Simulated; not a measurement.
# Al3Pt2: one candidate of a structure search, part 2 of 3

Where does this trial cell of Al3Pt2 go when cell and atoms are let free?

DFT PBE, scalar-relativistic, plane waves, PAW. Earlier steps stand in the parts before.

## (3) Rough relaxation on the coarse mesh

input.yaml: that of step 2 with these lines changed.

```diff
@@ -24 +24,6 @@
   eigenvalues: true
+relax:
+  adjacent_minimum: "off"
+  f_tol: 0.04
+  max_steps: 70
+  cell: { stress_tol: 0.4 }
```

Started as:

```
$ dft run input.yaml --threads 1 --pin off --max-ram 2560MiB --backend cpu --events-out ev --progress --plain --runs-dir out
```

What it wrote:

```text
Warning: RAYON_NUM_THREADS=1 ignored (pool sized by the plan → 1); use --threads N
Engine: dft, aarch64-unknown-linux-gnu
Pseudopotentials: kind: paw
Pseudopotential: Al, paw, valence charge 3, recommended cutoff 420 eV (normal), Al.paw
Pseudopotential: Pt, paw, valence charge 18, recommended cutoff 420 eV (normal), Pt.paw
Functional definition: PBE
  parameter kappa = 0.804
  parameter beta = 0.06672455060314922
  exchange = pbe_x(kappa = kappa, mu = beta*pi^2/3)
  correlation = pbe_c(beta = beta)
Crystal: 5 atoms, lattice volume = 91.266 Å³
Basis set: ecut = 420 eV, 1761 PW (Γ), exchange–correlation on 60×60×72 points (8 copies of the dense FFT grid, shifted against one another)
Bands: 28, of which v1, the nominal top of the filled ones, is band 23 counted from 1 (22 counted from 0)
Symmetry: 8 space group operations
Space group: P4mm (ITA 99), of the structure as read, at distance tolerance 4.5e-5 Å
k-points: 18 of 64 (time reversal used)
Non-local potential: Al, projectors of the file, l = 0: 2, l = 1: 2, l = 2: 1
Non-local potential: Pt, projectors of the file, l = 0: 3, l = 1: 2, l = 2: 2, l = 3: 1
PAW form: soft (Blöchl's): semilocal exchange-correlation on the pseudo side does not see the compensation charge
PAW one-centre angular grid: Al, 110 points (default); XC on 64 Gauss nodes
PAW one-centre angular grid: Pt, 590 points (default); XC on 64 Gauss nodes
Initial density: superposition of atomic densities (neutral atoms: chi_scale 0, normalization atom), corrected by the library's trained network
Initial wavefunctions: pseudopotential atomic-orbital guess
Functional: x = pbe(κ = 0.804, μ = 0.2195149727645171), c = pbe(β = 0.06672455060314922)
SCF iter   1: F=—  HF=-26657.388259 eV  |F-HF|=—  |Δ(HF+E_count)|=         —  Δρ=4.41e-3  dr2=2.82e-2  ethr=1.77e-3  ⟨swp⟩=6.2  Hψ=2273  notcnv=0
preconditioner: auto → Kerker (q_TF=auto, 2.425 Å⁻¹)  [metal: Δε(μ)=0.102 eV  Ē_g=7.041 eV  σ=0.100 eV  W_gap=0.48  n_scr=18 (ndim 8)  ℏωp=20.9 eV  f_vac=0.000  D(μ)=2.66/eV (n_scr^D=18)]
SCF iter   2: F=—  HF=-26657.383247 eV  |F-HF|=—  |Δ(HF+E_count)|=   5.01e-3  Δρ=2.44e-3  dr2=8.95e-3  ethr=6.26e-5  ⟨swp⟩=1.0  Hψ=648  notcnv=0
SCF iter   3: F=—  HF=-26657.381071 eV  |F-HF|=—  |Δ(HF+E_count)|=   2.18e-3  Δρ=8.36e-4  dr2=1.61e-3  ethr=1.99e-5  ⟨swp⟩=2.4  Hψ=695  notcnv=0
SCF iter   4: F=—  HF=-26657.380758 eV  |F-HF|=—  |Δ(HF+E_count)|=   3.13e-4  Δρ=3.62e-4  dr2=1.72e-4  ethr=3.58e-6  ⟨swp⟩=2.1  Hψ=639  notcnv=0
SCF iter   5: F=—  HF=-26657.380733 eV  |F-HF|=—  |Δ(HF+E_count)|=   2.50e-5  Δρ=1.59e-4  dr2=4.14e-5  ethr=3.83e-7  ⟨swp⟩=2.1  Hψ=710  notcnv=0
SCF iter   6: F=—  HF=-26657.380556 eV  |F-HF|=—  |Δ(HF+E_count)|=   1.77e-4  Δρ=4.61e-5  dr2=2.76e-6  ethr=9.20e-8  ⟨swp⟩=2.4  Hψ=722  notcnv=0
SCF iter   7: F=—  HF=-26657.380556 eV  |F-HF|=—  |Δ(HF+E_count)|=   2.67e-8  Δρ=1.14e-5  dr2=2.21e-7  ethr=6.13e-9  ⟨swp⟩=2.4  Hψ=692  notcnv=0
SCF iter   8: F=-26657.380556 eV  HF=-26657.380556 eV  |F-HF|=1.27e-9  |Δ(HF+E_count)|=   1.61e-8  Δρ=2.37e-6  dr2=7.16e-9  ethr=2.22e-10  ⟨swp⟩=7.0  Hψ=1923  notcnv=0
SCF 1 converged in 8 iterations: F = -26657.380556 eV  dr2 = 7.16e-9
relax step   1: F+E_penalty+E_count = -26657.38055593 eV  Δ(F+E_penalty+E_count) = +0.000e0 eV  max|allowed force component| = 5.737e0 eV/Å  Δτ_max = 0.0000 Å  P = +17.689 GPa  Ω = 91.266 Å³  (8 SCF iters, dr2 threshold 1.00e-7 eV, accepted)
Crystal: 5 atoms, lattice volume = 95.560 Å³
Basis set: ecut = 420 eV, 1873 PW (Γ), exchange–correlation on 60×60×72 points (8 copies of the dense FFT grid, shifted against one another)
Initial density: handed on by an earlier stage of this run
Initial wavefunctions: those handed on with the density
iter 1 solved again at ethr=2.65e-4 eV; its pass at ethr=3.10e-3 eV (dr2=1.19e-1 eV) is discarded
SCF iter   1: F=—  HF=-26658.928056 eV  |F-HF|=—  |Δ(HF+E_count)|=         —  Δρ=1.63e-2  dr2=1.20e-1  ethr=2.65e-4  ⟨swp⟩=1.0  Hψ=2590  notcnv=0
preconditioner: auto → Kerker (q_TF=auto, 2.406 Å⁻¹)  [metal: Δε(μ)=0.047 eV  Ē_g=6.681 eV  σ=0.100 eV  W_gap=0.25  n_scr=26 (ndim 8)  ℏωp=20.5 eV  f_vac=0.000  D(μ)=5.41/eV (n_scr^D=56)]
SCF iter   2: F=—  HF=-26658.916431 eV  |F-HF|=—  |Δ(HF+E_count)|=   1.16e-2  Δρ=8.73e-3  dr2=4.28e-2  ethr=2.65e-4  ⟨swp⟩=1.0  Hψ=504  notcnv=0
SCF iter   3: F=—  HF=-26658.910667 eV  |F-HF|=—  |Δ(HF+E_count)|=   5.76e-3  Δρ=8.82e-4  dr2=1.42e-3  ethr=9.51e-5  ⟨swp⟩=2.2  Hψ=880  notcnv=0
SCF iter   4: F=—  HF=-26658.910392 eV  |F-HF|=—  |Δ(HF+E_count)|=   2.75e-4  Δρ=2.16e-4  dr2=1.20e-4  ethr=3.16e-6  ⟨swp⟩=2.3  Hψ=673  notcnv=0
SCF iter   5: F=—  HF=-26658.910241 eV  |F-HF|=—  |Δ(HF+E_count)|=   1.51e-4  Δρ=6.28e-5  dr2=4.43e-6  ethr=2.67e-7  ⟨swp⟩=2.4  Hψ=729  notcnv=0
SCF iter   6: F=-26658.910241 eV  HF=-26658.910241 eV  |F-HF|=5.80e-8  |Δ(HF+E_count)|=   2.32e-7  Δρ=1.71e-5  dr2=3.34e-7  ethr=1.11e-9  ⟨swp⟩=5.9  Hψ=2216  notcnv=0
SCF 2 converged in 6 iterations: F = -26658.910241 eV  dr2 = 3.34e-7
relax step   2: F+E_penalty+E_count = -26658.91024115 eV  Δ(F+E_penalty+E_count) = -1.530e0 eV  max|allowed force component| = 3.283e0 eV/Å  Δτ_max = 0.1949 Å  P = +4.318 GPa  Ω = 95.560 Å³  energy of the carried Pulay correction = -1.518e-3 eV  (6 SCF iters, dr2 threshold 5.00e-7 eV, accepted)
Crystal: 5 atoms, lattice volume = 94.109 Å³
Basis set: ecut = 420 eV, 1805 PW (Γ), exchange–correlation on 60×60×72 points (8 copies of the dense FFT grid, shifted against one another)
iter 1 solved again at ethr=8.28e-4 eV; its pass at ethr=3.10e-3 eV (dr2=3.73e-1 eV) is discarded
SCF iter   1: F=—  HF=-26660.362202 eV  |F-HF|=—  |Δ(HF+E_count)|=         —  Δρ=2.46e-2  dr2=3.77e-1  ethr=8.28e-4  ⟨swp⟩=1.0  Hψ=2660  notcnv=0
preconditioner: auto → Kerker (q_TF=auto, 2.413 Å⁻¹)  [metal: Δε(μ)=0.010 eV  Ē_g=6.681 eV  σ=0.100 eV  W_gap=0.06  n_scr=20 (ndim 8)  ℏωp=20.6 eV  f_vac=0.000  D(μ)=4.37/eV (n_scr^D=36)]
SCF iter   2: F=—  HF=-26660.307956 eV  |F-HF|=—  |Δ(HF+E_count)|=   5.42e-2  Δρ=1.28e-2  dr2=1.02e-1  ethr=8.28e-4  ⟨swp⟩=1.9  Hψ=577  notcnv=0
SCF iter   3: F=—  HF=-26660.293066 eV  |F-HF|=—  |Δ(HF+E_count)|=   1.49e-2  Δρ=3.47e-3  dr2=1.18e-2  ethr=2.26e-4  ⟨swp⟩=2.3  Hψ=827  notcnv=0
SCF iter   4: F=—  HF=-26660.291099 eV  |F-HF|=—  |Δ(HF+E_count)|=   1.97e-3  Δρ=8.17e-4  dr2=1.68e-3  ethr=2.61e-5  ⟨swp⟩=2.8  Hψ=885  notcnv=0
SCF iter   5: F=—  HF=-26660.290845 eV  |F-HF|=—  |Δ(HF+E_count)|=   2.54e-4  Δρ=4.07e-4  dr2=2.37e-4  ethr=3.74e-6  ⟨swp⟩=2.1  Hψ=638  notcnv=0
SCF iter   6: F=—  HF=-26660.290827 eV  |F-HF|=—  |Δ(HF+E_count)|=   1.79e-5  Δρ=8.63e-5  dr2=1.11e-5  ethr=5.28e-7  ⟨swp⟩=2.0  Hψ=726  notcnv=0
SCF iter   7: F=—  HF=-26660.290826 eV  |F-HF|=—  |Δ(HF+E_count)|=   6.75e-7  Δρ=2.20e-5  dr2=6.25e-7  ethr=2.48e-8  ⟨swp⟩=2.5  Hψ=755  notcnv=0
SCF iter   8: F=-26660.290826 eV  HF=-26660.290826 eV  |F-HF|=2.82e-9  |Δ(HF+E_count)|=   1.16e-8  Δρ=6.08e-6  dr2=3.68e-8  ethr=1.11e-9  ⟨swp⟩=6.3  Hψ=2023  notcnv=0
SCF 3 converged in 8 iterations: F = -26660.290826 eV  dr2 = 3.68e-8
relax step   3: F+E_penalty+E_count = -26660.29082630 eV  Δ(F+E_penalty+E_count) = -1.381e0 eV  max|allowed force component| = 2.419e0 eV/Å  Δτ_max = 0.1934 Å  P = -1.943 GPa  Ω = 94.109 Å³  energy of the carried Pulay correction = -1.013e-3 eV  (8 SCF iters, dr2 threshold 5.00e-7 eV, accepted)
Crystal: 5 atoms, lattice volume = 88.837 Å³
Basis set: ecut = 420 eV, 1739 PW (Γ), exchange–correlation on 60×60×72 points (8 copies of the dense FFT grid, shifted against one another)
iter 1 solved again at ethr=9.23e-4 eV; its pass at ethr=3.10e-3 eV (dr2=4.16e-1 eV) is discarded
SCF iter   1: F=—  HF=-26660.854663 eV  |F-HF|=—  |Δ(HF+E_count)|=         —  Δρ=2.05e-2  dr2=4.12e-1  ethr=9.23e-4  ⟨swp⟩=1.0  Hψ=2933  notcnv=0
preconditioner: auto → Resta (q_TF=auto, 2.436 Å⁻¹)  ε∞=10.5  [insulator: Δε(μ)=0.119 eV  Ē_g=6.872 eV  σ=0.100 eV  W_gap=0.57  n_scr=20 (ndim 8)  ℏωp=21.2 eV  f_vac=0.000  D(μ)=2.10/eV (n_scr^D=14)  ε∞_Penn≈10.5]
SCF iter   2: F=—  HF=-26660.789081 eV  |F-HF|=—  |Δ(HF+E_count)|=   6.56e-2  Δρ=9.84e-3  dr2=8.18e-2  ethr=9.15e-4  ⟨swp⟩=1.8  Hψ=545  notcnv=0
preconditioner: auto → Kerker (q_TF=auto, 2.436 Å⁻¹)  [metal: Δε(μ)=0.083 eV  Ē_g=6.917 eV  σ=0.100 eV  W_gap=0.43  n_scr=20 (ndim 8)  ℏωp=21.2 eV  f_vac=0.000  D(μ)=2.71/eV (n_scr^D=20)]
SCF iter   3: F=—  HF=-26660.773768 eV  |F-HF|=—  |Δ(HF+E_count)|=   1.53e-2  Δρ=1.72e-3  dr2=2.53e-3  ethr=1.82e-4  ⟨swp⟩=2.4  Hψ=745  notcnv=0
SCF iter   4: F=—  HF=-26660.773222 eV  |F-HF|=—  |Δ(HF+E_count)|=   5.46e-4  Δρ=3.26e-4  dr2=1.82e-4  ethr=5.62e-6  ⟨swp⟩=2.3  Hψ=820  notcnv=0
SCF iter   5: F=—  HF=-26660.773164 eV  |F-HF|=—  |Δ(HF+E_count)|=   5.82e-5  Δρ=8.98e-5  dr2=7.87e-6  ethr=4.04e-7  ⟨swp⟩=2.0  Hψ=749  notcnv=0
SCF iter   6: F=—  HF=-26660.773162 eV  |F-HF|=—  |Δ(HF+E_count)|=   1.35e-6  Δρ=2.37e-5  dr2=5.73e-7  ethr=1.75e-8  ⟨swp⟩=2.4  Hψ=791  notcnv=0
SCF iter   7: F=-26660.773162 eV  HF=-26660.773162 eV  |F-HF|=2.64e-8  |Δ(HF+E_count)|=   7.79e-8  Δρ=6.45e-6  dr2=5.33e-8  ethr=1.11e-9  ⟨swp⟩=5.9  Hψ=1965  notcnv=0
SCF 4 converged in 7 iterations: F = -26660.773162 eV  dr2 = 5.33e-8
relax step   4: F+E_penalty+E_count = -26660.77316217 eV  Δ(F+E_penalty+E_count) = -4.823e-1 eV  max|allowed force component| = 3.021e-1 eV/Å  Δτ_max = 0.1729 Å  P = -1.262 GPa  Ω = 88.837 Å³  energy of the carried Pulay correction = +8.908e-4 eV  (7 SCF iters, dr2 threshold 5.00e-7 eV, accepted)
Crystal: 5 atoms, lattice volume = 87.479 Å³
Basis set: ecut = 420 eV, 1723 PW (Γ), exchange–correlation on 60×60×72 points (8 copies of the dense FFT grid, shifted against one another)
iter 1 solved again at ethr=3.67e-5 eV; its pass at ethr=3.10e-3 eV (dr2=1.65e-2 eV) is discarded
SCF iter   1: F=—  HF=-26660.793380 eV  |F-HF|=—  |Δ(HF+E_count)|=         —  Δρ=4.77e-3  dr2=1.61e-2  ethr=3.67e-5  ⟨swp⟩=1.1  Hψ=2679  notcnv=0
preconditioner: auto → Kerker (q_TF=auto, 2.442 Å⁻¹)  [metal: Δε(μ)=0.062 eV  Ē_g=7.084 eV  σ=0.100 eV  W_gap=0.32  n_scr=20 (ndim 8)  ℏωp=21.4 eV  f_vac=0.000  D(μ)=2.74/eV (n_scr^D=20)]
SCF iter   2: F=—  HF=-26660.790724 eV  |F-HF|=—  |Δ(HF+E_count)|=   2.66e-3  Δρ=2.25e-3  dr2=2.27e-3  ethr=3.58e-5  ⟨swp⟩=2.4  Hψ=752  notcnv=0
SCF iter   3: F=—  HF=-26660.790457 eV  |F-HF|=—  |Δ(HF+E_count)|=   2.66e-4  Δρ=8.49e-4  dr2=5.21e-4  ethr=5.05e-6  ⟨swp⟩=1.0  Hψ=504  notcnv=0
SCF iter   4: F=—  HF=-26660.790384 eV  |F-HF|=—  |Δ(HF+E_count)|=   7.35e-5  Δρ=1.56e-4  dr2=3.25e-5  ethr=1.16e-6  ⟨swp⟩=1.8  Hψ=613  notcnv=0
SCF iter   5: F=—  HF=-26660.790381 eV  |F-HF|=—  |Δ(HF+E_count)|=   3.07e-6  Δρ=8.34e-5  dr2=1.26e-5  ethr=7.21e-8  ⟨swp⟩=2.3  Hψ=797  notcnv=0
SCF iter   6: F=—  HF=-26660.790379 eV  |F-HF|=—  |Δ(HF+E_count)|=   1.75e-6  Δρ=2.13e-5  dr2=5.81e-7  ethr=2.79e-8  ⟨swp⟩=2.3  Hψ=653  notcnv=0
SCF iter   7: F=-26660.790379 eV  HF=-26660.790379 eV  |F-HF|=2.90e-8  |Δ(HF+E_count)|=   6.08e-8  Δρ=5.96e-6  dr2=4.80e-8  ethr=1.11e-9  ⟨swp⟩=4.7  Hψ=1857  notcnv=0
SCF 5 converged in 7 iterations: F = -26660.790379 eV  dr2 = 4.80e-8
relax step   5: F+E_penalty+E_count = -26660.79037903 eV  Δ(F+E_penalty+E_count) = -1.722e-2 eV  max|allowed force component| = 6.066e-2 eV/Å  Δτ_max = 0.0484 Å  P = +0.999 GPa  Ω = 87.479 Å³  energy of the carried Pulay correction = +1.399e-3 eV  (7 SCF iters, dr2 threshold 5.00e-7 eV, accepted)
Crystal: 5 atoms, lattice volume = 88.237 Å³
Basis set: ecut = 420 eV, 1731 PW (Γ), exchange–correlation on 60×60×72 points (8 copies of the dense FFT grid, shifted against one another)
iter 1 solved again at ethr=6.18e-6 eV; its pass at ethr=3.10e-3 eV (dr2=2.78e-3 eV) is discarded
SCF iter   1: F=—  HF=-26660.793215 eV  |F-HF|=—  |Δ(HF+E_count)|=         —  Δρ=1.25e-3  dr2=2.90e-3  ethr=6.18e-6  ⟨swp⟩=2.0  Hψ=2468  notcnv=0
preconditioner: auto → Kerker (q_TF=auto, 2.439 Å⁻¹)  [metal: Δε(μ)=0.072 eV  Ē_g=7.057 eV  σ=0.100 eV  W_gap=0.38  n_scr=20 (ndim 8)  ℏωp=21.3 eV  f_vac=0.000  D(μ)=2.83/eV (n_scr^D=20)]
SCF iter   2: F=—  HF=-26660.792728 eV  |F-HF|=—  |Δ(HF+E_count)|=   4.87e-4  Δρ=5.58e-4  dr2=5.09e-4  ethr=6.18e-6  ⟨swp⟩=2.3  Hψ=726  notcnv=0
SCF iter   3: F=—  HF=-26660.792644 eV  |F-HF|=—  |Δ(HF+E_count)|=   8.42e-5  Δρ=2.14e-4  dr2=1.08e-4  ethr=1.13e-6  ⟨swp⟩=1.3  Hψ=566  notcnv=0
SCF iter   4: F=—  HF=-26660.792649 eV  |F-HF|=—  |Δ(HF+E_count)|=   5.05e-6  Δρ=5.21e-5  dr2=5.12e-6  ethr=2.40e-7  ⟨swp⟩=2.3  Hψ=720  notcnv=0
SCF iter   5: F=—  HF=-26660.792648 eV  |F-HF|=—  |Δ(HF+E_count)|=   1.13e-6  Δρ=2.87e-5  dr2=1.38e-6  ethr=1.14e-8  ⟨swp⟩=2.0  Hψ=728  notcnv=0
SCF iter   6: F=-26660.792647 eV  HF=-26660.792648 eV  |F-HF|=3.07e-8  |Δ(HF+E_count)|=   1.86e-7  Δρ=8.25e-6  dr2=7.28e-8  ethr=1.11e-9  ⟨swp⟩=4.8  Hψ=1895  notcnv=0
SCF 6 converged in 6 iterations: F = -26660.792647 eV  dr2 = 7.28e-8
relax step   6: F+E_penalty+E_count = -26660.79264749 eV  Δ(F+E_penalty+E_count) = -2.268e-3 eV  max|allowed force component| = 8.111e-3 eV/Å  Δτ_max = 0.0144 Å  P = +0.014 GPa  Ω = 88.237 Å³  energy of the carried Pulay correction = +1.115e-3 eV  (6 SCF iters, dr2 threshold 5.00e-7 eV, accepted)
Basis set: ecut = 420 eV, 1731 PW (Γ), exchange–correlation on 54×54×80 points (8 copies of the dense FFT grid, shifted against one another)
Initial wavefunctions: pseudopotential atomic-orbital guess (no wavefunctions were taken with the density)
iter 1 solved again at ethr=2.56e-7 eV; its pass at ethr=3.10e-3 eV (dr2=1.15e-4 eV) is discarded
SCF iter   1: F=—  HF=-26660.793170 eV  |F-HF|=—  |Δ(HF+E_count)|=         —  Δρ=2.05e-4  dr2=3.27e-6  ethr=2.56e-7  ⟨swp⟩=2.8  Hψ=3480  notcnv=0
preconditioner: auto → Kerker (q_TF=auto, 2.439 Å⁻¹)  [metal: Δε(μ)=0.070 eV  Ē_g=7.049 eV  σ=0.100 eV  W_gap=0.37  n_scr=20 (ndim 8)  ℏωp=21.3 eV  f_vac=0.000  D(μ)=2.78/eV (n_scr^D=20)]
SCF iter   2: F=—  HF=-26660.793314 eV  |F-HF|=—  |Δ(HF+E_count)|=   1.44e-4  Δρ=1.04e-4  dr2=7.82e-7  ethr=7.27e-9  ⟨swp⟩=2.1  Hψ=744  notcnv=0
SCF iter   3: F=—  HF=-26660.793322 eV  |F-HF|=—  |Δ(HF+E_count)|=   8.13e-6  Δρ=7.65e-6  dr2=2.20e-8  ethr=1.74e-9  ⟨swp⟩=2.0  Hψ=753  notcnv=0
SCF iter   4: F=—  HF=-26660.793322 eV  |F-HF|=—  |Δ(HF+E_count)|=   2.94e-8  Δρ=2.34e-6  dr2=4.27e-9  ethr=7.11e-12  ⟨swp⟩=5.2  Hψ=1993  notcnv=0
SCF iter   5: F=-26660.793322 eV  HF=-26660.793322 eV  |F-HF|=8.73e-11  |Δ(HF+E_count)|=  4.84e-10  Δρ=1.09e-6  dr2=7.74e-10  ethr=7.11e-12  ⟨swp⟩=4.0  Hψ=1525  notcnv=0
SCF 7 converged in 5 iterations: F = -26660.793322 eV  dr2 = 7.74e-10
relax step   7: F+E_penalty+E_count = -26660.79332216 eV  Δ(F+E_penalty+E_count) = -6.747e-4 eV  max|allowed force component| = 8.022e-3 eV/Å  Δτ_max = 0.0000 Å  P = +0.023 GPa  Ω = 88.237 Å³  stress off target by 1.90e-1 GPa  SCF on the basis re-selected at this cell (its energy is not comparable with the rows above)  (5 SCF iters)
basis re-selected at this cell: Δ(F+E_penalty+E_count) = -6.747e-4 eV, ΔP = +0.009 GPa vs the last step (what re-selecting the basis moved, of the pressure what is left beyond the Pulay correction that the steps carried, after the strain that the cell walked since its last selection, with what the two solves' SCF thresholds leave and, on support functions, any second-order correction that the steps lacked; it is no measure of the basis error at this ecutwfc). The dense FFT grid was sized anew with the basis: this SCF ran on 27×27×40 points, the steps before it on 30×30×36, so part of this shift can come from that change (see relax.cell in the input reference). This SCF's stress stands 1.90e-1 GPa from its target on what of the cell is left free (relax.cell.stress_tol is 4.00e-1 GPa) and its largest allowed force component is 8.02e-3 eV/Å (relax.f_tol is 4.00e-2 eV/Å): within both
SCF converged after 5 iterations
Free energy (F): -26660.793322 eV
Harris-Foulkes:  -26660.793322 eV  (|F-HF|=8.73e-11)
Internal energy: -26660.779438 eV  (E = F + TS)
E sigma→0 (E₀):  -26660.786380 eV
Entropy (-TS):   -0.013884 eV (-2.777 meV/atom)
Fermi energy:    12.292221 eV
--- Per-component energies (eV) ---
  E_band       = -610.668150
  E_kinetic    = 1346.808526
  E_local      = -5558.901163  (includes V_loc(G=0)·N_el)
  E_nonlocal   = 427.241153
  E_hartree    = 2229.353998
  E_xc         = -644.284138
  E_vxc        = -694.522486  (∫ρ·V_xc dr)
  E_paw        = -20310.244575  (= ΣΔE_a)
  E_vpaw       = -590.003556  (= ΣTr[D̂ρ^β])
  E_aug_tail   = 0.000389  (compensation charges beyond the density's cutoff)
  E_ewald      = -4150.753627
  E_smearing   = -0.013884  (= −TS)
  E_closure    = -0.000000  (closes the sum)
  Σ components = -26660.793322   (vs F -26660.793322, Δ=0.00e0)
--- Forces (eV/Å), atoms counted from 1 ---
  atom   1  Al     0.00000000    -0.00000000     0.00042340
  atom   2  Al    -0.00000000     0.00000000     0.00042340
  atom   3  Al    -0.00000000     0.00000000     0.00106790
  atom   4  Pt    -0.00000000    -0.00000000     0.00610477
  atom   5  Pt     0.00000000     0.00000000    -0.00802273
  max |Σ_I F_I| component: 3.25e-6 eV/Å
--- Stress (GPa, compression-positive) ---
       -0.060221       0.000000       0.000000
        0.000000      -0.060221       0.000000
        0.000000       0.000000       0.189629
  P = ⅓ Tr σ = 0.0231 GPa (0.231 kbar)
--- Band table (eV; the first three rows and the last of 18) ---
  k-point 0: bands = ["-86.7893", "-86.7678", "-41.3535", "-40.9697", "-40.9648", "-40.9648", "-40.9277", "-40.9277", "1.6888", "5.8518", "6.4534", "6.4534", "6.4706", "6.7191", "7.8345", "7.9497", "8.4302", "9.1780", "9.7330", "9.7330", "11.4118", "11.4118", "12.8850", "13.5736", "16.1386", "17.2496", "17.2496", "17.2843"]
  k-point 1: bands = ["-86.7878", "-86.7693", "-41.3169", "-41.0077", "-40.9614", "-40.9614", "-40.9311", "-40.9311", "2.0126", "5.1251", "6.4453", "6.7307", "6.7307", "6.8653", "7.7497", "8.4746", "8.5302", "8.8799", "8.8799", "9.0578", "12.3077", "12.3077", "12.7770", "13.7483", "15.4883", "15.4883", "15.7393", "16.1918"]
  k-point 2: bands = ["-86.7860", "-86.7711", "-41.2678", "-41.0584", "-40.9570", "-40.9570", "-40.9356", "-40.9356", "2.5166", "4.1738", "7.1501", "7.2743", "7.2743", "7.4124", "7.6106", "7.6291", "7.9817", "7.9817", "8.7819", "8.7861", "13.2578", "13.7410", "13.7410", "13.7929", "13.7929", "14.0546", "15.8326", "16.1031"]
  k-point 17: bands = ["-86.7861", "-86.7710", "-41.2678", "-41.0574", "-40.9585", "-40.9585", "-40.9380", "-40.9380", "5.6585", "5.6585", "5.8959", "6.5296", "6.5679", "7.5185", "7.5185", "7.6980", "8.8558", "8.8855", "9.2962", "9.3557", "10.0265", "10.0265", "11.2910", "11.2910", "11.6240", "11.7276", "17.2876", "18.9139"]
--- Relaxed structure (6 steps of the walk, 6 accepted, 1 SCFs on fresh bases) ---
  F+E_penalty+E_count = -26660.79332216 eV   max|allowed force component| = 8.022e-3 eV/Å   (the final SCF, on the basis selected at the relaxed cell)
  cell:  # Å, volume = 88.2369 Å³
    - [4.029139343331037, 3.629884299983558e-34, -6.533791739970404e-33]
    - [3.629884299983558e-34, 4.029139343331037, 0.0]
    - [-7.807255353367724e-33, 0.0, 5.435324854678302]
  atoms:
    - { symbol: Al, position: [0.49999999999999994, -5.345529420184391e-51, 0.7828399878987227] }
    - { symbol: Al, position: [1.9234979167439748e-34, 0.49999999999999994, 0.7828399878987227] }
    - { symbol: Al, position: [0.49999999999999994, 0.49999999999999994, 0.2823838958895658] }
    - { symbol: Pt, position: [7.943649213692036e-36, 1.6472184286297693e-83, 0.5172703176046844] }
    - { symbol: Pt, position: [9.021715892692965e-35, -1.0295115178936058e-84, 0.04854374070830462] }
```

Wall time 24 s (1 thread of Arm Neoverse V2, shared host); peak memory 0.32 GiB.

Step by step:

```
step  E - E(step 1) (eV/cell)  largest force component (eV/Å)  pressure (GPa)  volume (Å³)
   1                   0.0000                          5.7373           17.69        91.27
   2                  -1.5297                          3.2828            4.32        95.56
   3                  -2.9103                          2.4188           -1.94        94.11
   4                  -3.3926                          0.3021           -1.26        88.84
   5                  -3.4098                          0.0607            1.00        87.48
   6                  -3.4121                          0.0081            0.01        88.24
   7                  -3.4128                          0.0080            0.02        88.24
```

Step 1 is the start. Step 7 repeats the geometry before it on a plane-wave basis chosen anew for that cell, so its energy need not be comparable with the rows above.

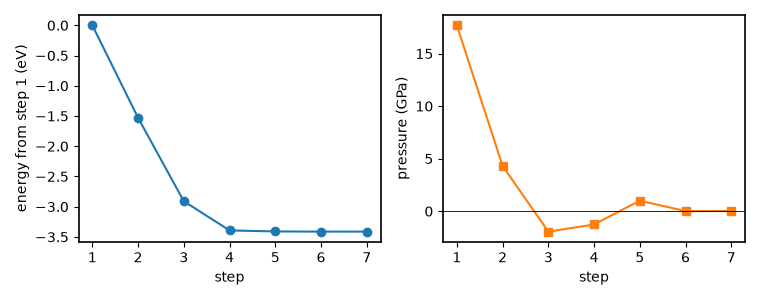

Energy and pressure along the relaxation.

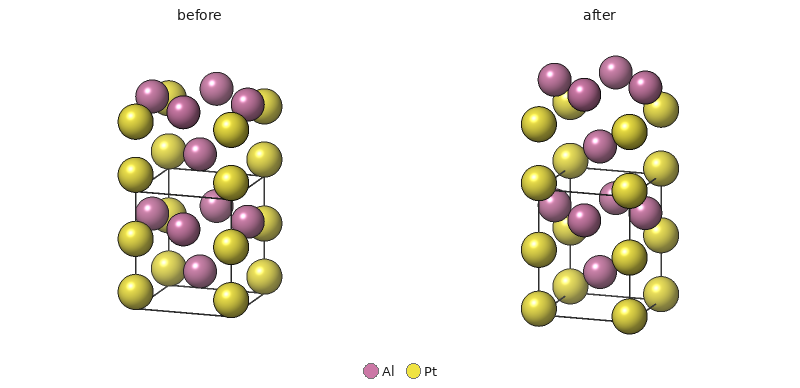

The structure before (left) and after (right) the relaxation, drawn at the same scale.

|  | before | after | change |
| --- | --- | --- | --- |
| a (Å) | 4.243 | 4.029 | -5.0 % |
| b (Å) | 4.243 | 4.029 | -5.0 % |
| c (Å) | 5.070 | 5.435 | +7.2 % |
| volume (Å³/atom) | 18.25 | 17.65 | -3.3 % |
| shortest distance (Å) | 2.201 | 2.478 | +12.6 % |
| space group (0.01 Å) | P4mm | P4/mmm | changed |

The run keeps the 8 symmetry operations of the start, so it could not have lowered the symmetry.

[end of part 2 of 3]
